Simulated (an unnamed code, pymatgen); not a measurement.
**Powder pattern of Mg₃ZnBr₂N₂**

```cif
data_sample
_cell_length_a 5.53150
_cell_length_b 3.38546
_cell_length_c 9.18821
_cell_angle_alpha 90.0000
_cell_angle_beta 96.2984
_cell_angle_gamma 90.0000
_space_group_name_H-M_alt 'Pm'
_space_group_IT_number 6
loop_
_space_group_symop_operation_xyz
  'x,y,z'
  'x,-y,z'
loop_
_atom_site_label
_atom_site_type_symbol
_atom_site_fract_x
_atom_site_fract_y
_atom_site_fract_z
_atom_site_occupancy
  Br1 Br 0.53795 0.500000 0.17794 1
  Br2 Br 0.95647 0.000000 0.83140 1
  Zn1 Zn 0.33640 0.500000 0.40939 1
  Mg1 Mg 0.17228 0.000000 0.59685 1
  Mg2 Mg 0.71968 0.500000 0.62528 1
  Mg3 Mg 0.78710 0.000000 0.37623 1
  N1 N 0.00113 0.500000 0.47928 1
  N2 N 0.51529 0.000000 0.52792 1
```

The structure is made up (other elements in a known structure type) and was relaxed with DFT (PBE) in that symmetry; it need not be stable.

Predict the lines for Co Kα1 X-rays, λ = 1.78896 Å, 1° to 40° (lines of intensity 0.5 or more), with no thermal factor.

```
2θ (°)   d (Å)      I     hkl
11.241  9.1328   74.3     001
18.726  5.4981    2.5     100
20.793  4.9568   37.7  1 0 -1
22.593  4.5664    6.2     002
22.944  4.4974  100.0     101
27.833  3.7191   39.2  1 0 -2
30.640  3.3855    2.3     010
31.092  3.3375    3.6     102
32.733  3.1744   56.5     011
34.174  3.0443   16.4     003
36.153  2.8828   55.7     110
37.309  2.7964    1.6  1 0 -3
37.977  2.7491    5.0     200
38.405  2.7196    9.9     012
38.459  2.7159    9.9  2 0 -1
38.623  2.7048   14.4     111
```

The strongest lines are 101 at 22.94°, 001 at 11.24° and 011 at 32.73°. Calculated with pymatgen: kinematic powder X-ray diffraction, neutral independent atoms without anomalous dispersion, Lorentz-polarisation factor of an unpolarised beam without monochromator.

Intensity goes as |F|² × multiplicity × Lorentz-polarisation factor, with F = Σ f exp(−B s²) × Σ exp 2πi(hx + ky + lz) over the elements, s = sin θ/λ (f in electrons):

| hkl | s (Å⁻¹) | Br: f·T × phase sum | Zn: f·T × phase sum | Mg: f·T × phase sum | N: f·T × phase sum | abs F | m | LP | I |
| --- | --- | --- | --- | --- | --- | --- | --- | --- | --- |
| 101 | 0.111 | 31.94 × (0.02-1.95i) | 27.53 × (-0.03-1.00i) | 10.24 × (0.08+0.69i) | 6.01 × (-0.03+0.39i) | 80.4 | 2 | 47.7 | 100.0 |
| 002 | 0.109 | 32.02 × (-1.14-0.07i) | 27.59 × (0.42-0.91i) | 10.27 × (0.36+0.94i) | 6.04 × (1.91+0.09i) | 19.6 | 2 | 49.2 | 6.1 |
| 010 | 0.148 | 30.20 × (0.00) | 26.21 × (-1.00) | 9.55 × (1.00) | 5.42 × (0.00) | 16.7 | 2 | 25.8 | 2.3 |

For 101, |F| is 60 % of what all atoms in phase would give; for 010 it is 13 %.

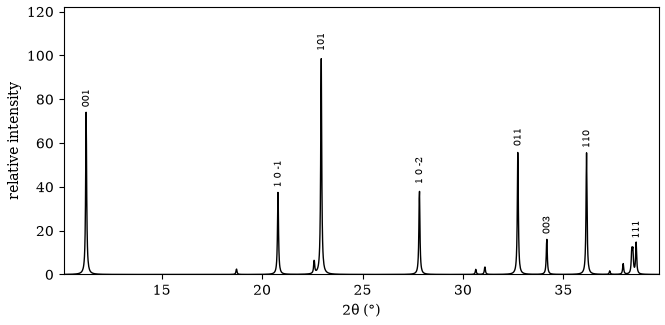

The lines, drawn with a common width; the strongest carry their indices.

Give the powder pattern for neutrons of λ = 1.494 Å, 2θ from 1° to 40° (the 25 strongest lines; isotropic B of 1 Å² (Br), 1.13 Å² (Zn), 1.25 Å² (Mg) and 1.61 Å² (N)).

| 2θ (°) | d (Å) | I | hkl |
| --- | --- | --- | --- |
| 9.383 | 9.1328 | 100.0 | 001 |
| 15.617 | 5.4981 | 1.1 | 100 |
| 17.335 | 4.9568 | 2.8 | 1 0 -1 |
| 18.830 | 4.5664 | 6.0 | 002 |
| 19.122 | 4.4974 | 3.8 | 101 |
| 23.174 | 3.7191 | 6.6 | 1 0 -2 |
| 25.867 | 3.3375 | 1.2 | 102 |
| 27.221 | 3.1744 | 5.1 | 011 |
| 28.409 | 3.0443 | 5.4 | 003 |
| 30.036 | 2.8828 | 0.2 | 110 |
| 30.987 | 2.7964 | 0.6 | 1 0 -3 |
| 30.996 | 2.7956 | 1.6 | 1 1 -1 |
| 31.534 | 2.7491 | 2.3 | 200 |
| 31.885 | 2.7196 | 0.8 | 012 |
| 31.930 | 2.7159 | 0.2 | 2 0 -1 |
| 32.064 | 2.7048 | 15.5 | 111 |
| 33.984 | 2.5561 | 0.0 | 201 |
| 34.103 | 2.5475 | 0.2 | 103 |
| 34.720 | 2.5035 | 0.0 | 1 1 -2 |
| 35.084 | 2.4784 | 6.4 | 2 0 -2 |
| 36.637 | 2.3767 | 30.9 | 112 |
| 38.195 | 2.2832 | 0.5 | 004 |
| 38.537 | 2.2637 | 1.3 | 013 |
| 38.804 | 2.2487 | 0.8 | 202 |
| 39.780 | 2.1956 | 0.0 | 1 0 -4 |

The strongest lines are 001 at 9.38°, 112 at 36.64° and 111 at 32.06°. Calculated with pymatgen: kinematic powder neutron diffraction, constant wavelength, bound coherent scattering lengths of natural elements, Lorentz factor 1/(sin² θ cos θ), nuclear scattering alone.

Intensity goes as |F|² × multiplicity × Lorentz factor, with F = Σ b exp(−B s²) × Σ exp 2πi(hx + ky + lz) over the elements, s = sin θ/λ (b in fm):

| hkl | s (Å⁻¹) | Br: b·T × phase sum | Zn: b·T × phase sum | Mg: b·T × phase sum | N: b·T × phase sum | abs F | m | L | I |
| --- | --- | --- | --- | --- | --- | --- | --- | --- | --- |
| 001 | 0.055 | 6.77 × (0.93+0.03i) | 5.66 × (-0.84+0.54i) | 5.35 × (-2.24-0.58i) | 9.31 × (-1.98-0.04i) | 28.9 | 2 | 150.0 | 100.0 |
| 100 | 0.091 | 6.74 × (-0.01-0.51i) | 5.63 × (-0.52+0.86i) | 5.32 × (0.51-1.07i) | 9.24 × (0.00-0.09i) | 5.1 | 2 | 54.7 | 1.1 |
| 012 | 0.184 | 6.57 × (0.10-1.64i) | 5.47 × (-0.42+0.91i) | 5.15 × (0.37-1.06i) | 8.86 × (-0.03+0.60i) | 6.0 | 4 | 13.8 | 0.8 |

For 001, |F| is 54 % of what all atoms in phase would give; for 100 it is 10 %.

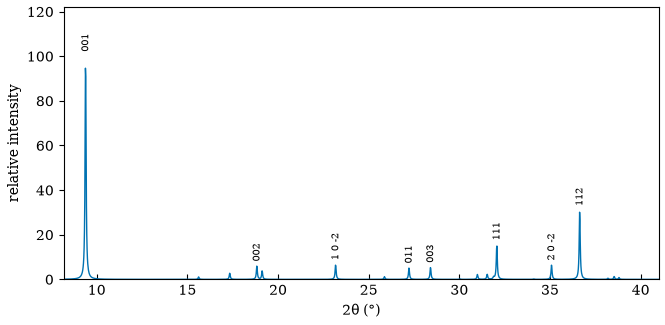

The lines, drawn with a common width; the strongest carry their indices.

Scattering powers: Br Z = 35, b = 6.795 fm, Zn Z = 30, b = 5.68 fm, Mg Z = 12, b = 5.375 fm and N Z = 7, b = 9.36 fm.

Among the lines of one family that both lists hold, without thermal factors and against the in-phase sum, |F| of 001 gains most on going from X-rays to neutrons (I = 74.3 with X-rays, 100.0 with neutrons) and that of 110 loses most (55.7 and 0.2); the two scales and wavelengths differ, so compare d, not 2θ.

What the underlying runs cost (Mg3ZnBr2N2), all on 4 threads of AMD EPYC 9B45 (Zen 5), shared host:

| program | run | level | atoms | k-mesh | cutoff | wall time |
| --- | --- | --- | --- | --- | --- | --- |
| pymatgen | X-ray powder pattern | – | – | – | – | 0.82 s |
| pymatgen | neutron powder pattern | – | – | – | – | 0.91 s |
| unnamed code | cell relaxation | PBE | 8 | 5×8×4 | 420 eV | 1.8 min |

[Logs are printed without paths, hosts, clocks, repeated set-up lines and the standing remarks that a program may print on its own settings, such as how far it seeks lower states.]

[A formula made up here can match a known compound.]
